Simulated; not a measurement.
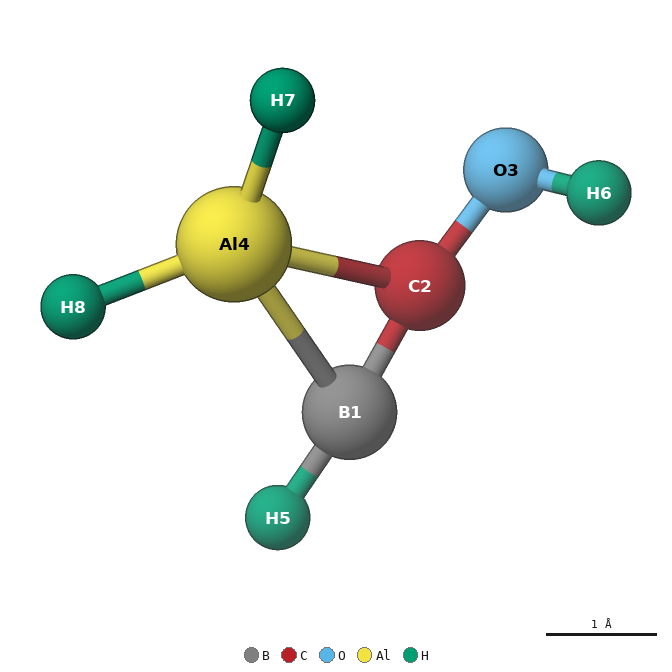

The view is orthographic, and the bar gives the scale. Computed geometry: PBE0-D4/def2-TZVP optimisation. No frequency run is at hand to confirm it as a minimum.

Reconstruct the coordinates (Å) as seen: x to the right, y up, z towards the viewer, origin at the mean of the atomic positions.

```xyz
8
CH4AlBO
B    0.06  -1.23  -0.55
C    0.71  -0.06  -0.60
O    1.50   1.00  -0.65
Al  -1.00   0.32   0.62
H   -0.60  -2.19  -0.66
H    2.35   0.79  -0.25
H   -0.55   1.63   1.37
H   -2.47  -0.26   0.72
```

Cost: the PBE0-D4/def2-TZVP run behind this (8 atoms in its input) took 51 s of wall time on 2 threads of Arm Neoverse V2. The host was shared, so the time is rough. The program was a development build.
